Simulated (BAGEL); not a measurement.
# CH5GaS (SMILES [CH3][GaH][SH]): HF/6-31G(d) (density fitting with qzvpp-jkfit, spherical functions)

What is the energy change on altering one bond length of CH5GaS at HF/6-31G* (density fitting with qzvpp-jkfit, spherical functions)? 

Program for the calculation: BAGEL 1.2.2.

3 further runs of the same task are left out: 1 that didn't finish, 2 set aside as unsound or not needed.

### Step 1. The structure to begin with

CH5GaS has 8 atoms, charge 0, and is taken as a singlet. As SMILES, `[CH3][GaH][SH]`. The shape is that of a PBE0-D4/def2-TZVP optimisation. This is one conformer, not always the lowest.

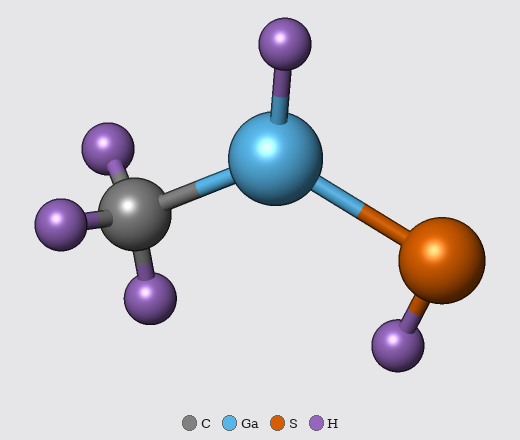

The structure, seen from a chosen angle (carbon grey, gallium blue, sulfur orange, hydrogen purple).

### Step 2. The energy at HF/6-31G(d) (density fitting with qzvpp-jkfit, spherical functions)

input.json

```json
{ "bagel": [

{
  "title": "molecule",
  "basis": "6-31gs.json",
  "df_basis": "qzvpp-jkfit",
  "angstrom": true,
  "geometry": [
    { "atom": "C", "xyz": [      -0.822600,       0.630300,      -0.510700 ] },
    { "atom": "Ga", "xyz": [       0.973600,       0.037600,       0.003700 ] },
    { "atom": "S", "xyz": [       1.217500,      -1.725900,       1.309100 ] },
    { "atom": "H", "xyz": [      -0.967200,       1.675400,      -0.226100 ] },
    { "atom": "H", "xyz": [      -1.600900,       0.027200,      -0.042900 ] },
    { "atom": "H", "xyz": [      -0.936300,       0.569300,      -1.596000 ] },
    { "atom": "H", "xyz": [       2.326300,       0.695600,      -0.424400 ] },
    { "atom": "H", "xyz": [      -0.098200,      -1.966600,       1.431400 ] }
  ]
},

{
  "title": "hf"
},

{
  "title": "print",
  "file": "orbitals.molden",
  "orbitals": true
}

]}
```

The basis set 6-31G* is read from a file made from the Basis Set Exchange's data (not shown).

The run is started by

```sh
$ BAGEL_NUM_THREADS=1 BAGEL input.json > input.out
```

What it wrote:

```text
* using 1 threads per process

  ===============================================================
  ===============================================================

  *** Geometry ***

  { "atom" : "C", "xyz" : [     -1.554489,      1.191094,     -0.965083 ] },
  { "atom" : "Ga", "xyz" : [      1.839837,      0.071054,      0.006992 ] },
  { "atom" : "S", "xyz" : [      2.300742,     -3.261478,      2.473840 ] },
  { "atom" : "H", "xyz" : [     -1.827743,      3.166047,     -0.427267 ] },
  { "atom" : "H", "xyz" : [     -3.025263,      0.051401,     -0.081069 ] },
  { "atom" : "H", "xyz" : [     -1.769351,      1.075821,     -3.016003 ] },
  { "atom" : "H", "xyz" : [      4.396070,      1.314493,     -0.802000 ] },
  { "atom" : "H", "xyz" : [     -0.185571,     -3.716335,      2.704954 ] },

  Number of auxiliary basis functions:      559

  Since a DF basis is specified, we compute 2- and 3-index integrals:
    o Being stored without compression. Storage requirement is 0.024 GB

  Number of basis functions:       74
  Number of electrons      :       58

    * METHOD: MOLECULE                             0.96

  *** RHF ***

  === Nuclear Repulsion ===
   246.8899367676

      * DIIS with orbital gradients will be used.

  === RHF iteration (6-31gs.json) ===
      0      -2361.19138210          0.01273295           0.21
      1      -2361.26742517          0.00617385           0.21
      2      -2361.28193943          0.00151977           0.21
      3      -2361.28310001          0.00050839           0.21
      4      -2361.28322264          0.00008380           0.19
      5      -2361.28322852          0.00002446           0.17
      6      -2361.28322915          0.00000901           0.17
      7      -2361.28322924          0.00000206           0.17
      8      -2361.28322925          0.00000073           0.15
      9      -2361.28322925          0.00000032           0.18
     10      -2361.28322925          0.00000011           0.15
     11      -2361.28322925          0.00000003           0.19
     12      -2361.28322925          0.00000001           0.17
     13      -2361.28322925          0.00000000           0.15
    * SCF iteration converged.

    * Permanent dipole moment:
           (    0.673411,    -0.524899,     0.413750) a.u.

    * METHOD: HF                                   3.21

    * METHOD: PRINT                                0.01

  ===============================================================
```

It took 4.8 s on 1 thread of Intel Xeon at 2.50GHz (Skylake/Cascade Lake), shared host.

### Step 3. The distorted shape

input.json

```json
{ "bagel": [

{
  "title": "molecule",
  "basis": "6-31gs.json",
  "df_basis": "qzvpp-jkfit",
  "angstrom": true,
  "geometry": [
    { "atom": "C", "xyz": [      -0.625229,       0.666408,      -0.529047 ] },
    { "atom": "Ga", "xyz": [       1.170971,       0.073708,      -0.014647 ] },
    { "atom": "S", "xyz": [       1.414871,      -1.689792,       1.290753 ] },
    { "atom": "H", "xyz": [      -0.769829,       1.711508,      -0.244447 ] },
    { "atom": "H", "xyz": [      -1.403529,       0.063308,      -0.061247 ] },
    { "atom": "H", "xyz": [      -0.738929,       0.605408,      -1.614347 ] },
    { "atom": "H", "xyz": [       2.523671,       0.731708,      -0.442747 ] },
    { "atom": "H", "xyz": [      -0.098200,      -1.966600,       1.431400 ] }
  ]
},

{ "title": "hf" },

{ "title": "print", "file": "orbitals.molden", "orbitals": true }

]}
```

The basis set 6-31G* is read from a file made from the Basis Set Exchange's data (not shown).

The run is started by

```sh
$ BAGEL_NUM_THREADS=1 BAGEL input.json > input.out
```

What it wrote:

```text
* using 1 threads per process

  ===============================================================
  ===============================================================

  *** Geometry ***

  { "atom" : "C", "xyz" : [     -1.181512,      1.259329,     -0.999754 ] },
  { "atom" : "Ga", "xyz" : [      2.212814,      0.139288,     -0.027679 ] },
  { "atom" : "S", "xyz" : [      2.673719,     -3.193244,      2.439170 ] },
  { "atom" : "H", "xyz" : [     -1.454766,      3.234281,     -0.461938 ] },
  { "atom" : "H", "xyz" : [     -2.652285,      0.119635,     -0.115740 ] },
  { "atom" : "H", "xyz" : [     -1.396373,      1.144055,     -3.050674 ] },
  { "atom" : "H", "xyz" : [      4.769047,      1.382728,     -0.836671 ] },
  { "atom" : "H", "xyz" : [     -0.185571,     -3.716335,      2.704954 ] },

  Number of auxiliary basis functions:      559

  Since a DF basis is specified, we compute 2- and 3-index integrals:
    o Being stored without compression. Storage requirement is 0.024 GB

  Number of basis functions:       74
  Number of electrons      :       58

    * METHOD: MOLECULE                             0.89

  *** RHF ***

  === Nuclear Repulsion ===
   245.8037920965

      * DIIS with orbital gradients will be used.

  === RHF iteration (6-31gs.json) ===
      0      -2361.17382053          0.01273394           0.17
      1      -2361.24961370          0.00613755           0.17
      2      -2361.26434279          0.00149027           0.18
      3      -2361.26546735          0.00051081           0.21
      4      -2361.26559202          0.00008085           0.20
      5      -2361.26559805          0.00002421           0.20
      6      -2361.26559873          0.00000960           0.15
      7      -2361.26559885          0.00000225           0.13
      8      -2361.26559885          0.00000072           0.16
      9      -2361.26559885          0.00000032           0.17
     10      -2361.26559886          0.00000012           0.17
     11      -2361.26559886          0.00000004           0.17
     12      -2361.26559886          0.00000001           0.18
     13      -2361.26559885          0.00000001           0.19
    * SCF iteration converged.

    * Permanent dipole moment:
           (    0.620555,    -0.547662,     0.428329) a.u.

    * METHOD: HF                                   3.03

    * METHOD: PRINT                                0.01

  ===============================================================
```

Wall time 4.5 s (1 thread of Intel Xeon at 2.50GHz (Skylake/Cascade Lake), shared host).

### Step 4. Outcome

Level: HF/6-31G* (density fitting with qzvpp-jkfit, spherical functions).

| quantity | value |
| --- | --- |
| first shape: total energy | -2361.28323 Eh |
| first shape: dipole moment | 2.41 D |
| first shape: HOMO energy | -10.16 eV |
| first shape: LUMO energy | 1.63 eV |
| first shape: HOMO–LUMO gap | 11.79 eV |
| distorted shape: total energy | -2361.26560 Eh |
| distorted shape: dipole moment | 2.37 D |
| distorted shape: HOMO energy | -10.20 eV |
| distorted shape: LUMO energy | 1.62 eV |
| distorted shape: HOMO–LUMO gap | 11.82 eV |
| energy change with the S3–H8 bond stretched from 1.343 to 1.545 Å | 0.480 eV |

**Reading.** With the S3–H8 bond stretched from 1.343 to 1.545 Å the energy rises by 0.48 eV (46.3 kJ/mol). The first shape isn't relaxed at this level, so the change isn't measured from a minimum.
